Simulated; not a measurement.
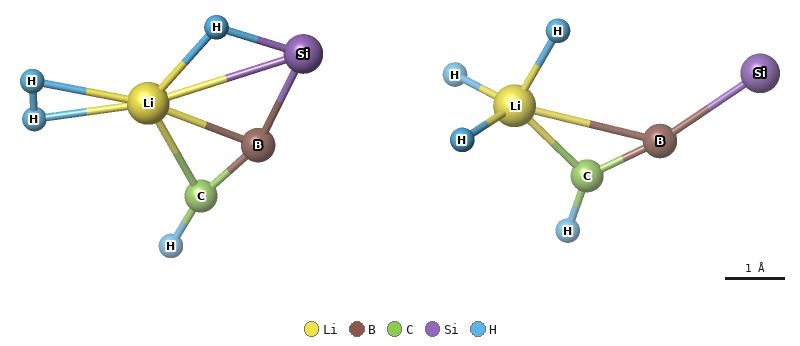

Two geometries of CH4BLiSi, drawn at one scale. One is the start of a relaxation, the other its converged end. Style: ball-and-stick. Shown at a tilt.

All numbers below come from an electronic-structure code, RKS PBE-D4/def2-SVP. (force threshold 0.03 eV/Å; at most 250 steps)

Which one is relaxed?

Answer. The left one is the relaxed one. Over 16 accepted moves (17 points after the start) the energy falls by 845.4 kJ/mol. Largest force component: 1.8 eV/Å at the start, 0.015 eV/Å at the end. The line search rejected the trial step at point 7 of the run, counted from 0. The atom that moves furthest after the best rigid fit is an H atom (1.41 Å). Largest moves by element: H 1.41 Å, Si 1.07 Å, Li 0.58 Å, C 0.52 Å, B 0.14 Å. Some distances before and after: H–Si 3.564 → 1.610 Å, H–H 2.543 → 0.774 Å, Li–Si 4.222 → 2.785 Å, B–Li 2.585 → 2.110 Å. New bonds form: H–Si (3.56 → 1.61 Å). Bond angles that change, for instance: H–Li–H 106.2° → 22.3°, Li–B–Si 127.7° → 86.6°, B–Li–H 125.2° → 164.8°. The run took 38 s on 2 threads of Arm Neoverse V1, with other jobs on the host.
